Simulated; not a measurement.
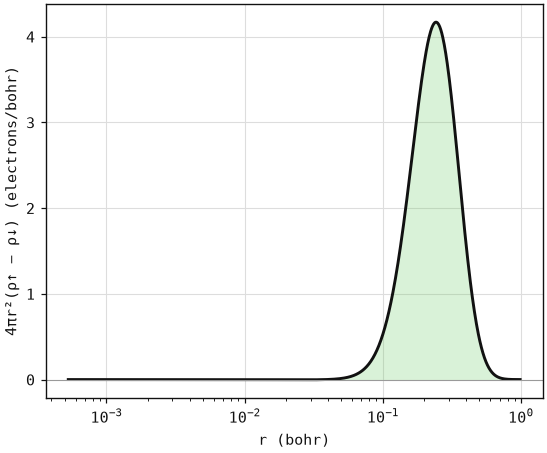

The Am⁴⁸⁺ ion in the configuration [Kr] 4d10 4f1 (high spin). Computed with the in-house radial solver: scalar-relativistic Kohn-Sham, exchange-only LDA, spin-polarised, spherical densities, point nucleus.

```
Z 95
configuration [Kr] 4d10 4f1
relativity scalar-relativistic
functional lda,
spin polarised
nucleus point
c 137.035999084
```

The plot shows the radial spin density.

Read the plot.

Answer. The curve integrates to 1 unpaired electron, held by 4f (+1). Its largest value, 4.17 electrons/bohr, lies near r = 0.24 bohr. Regions of the opposite sign are negligible.

The run behind this took 0.23 s (wall time) on one thread (processor not recorded).
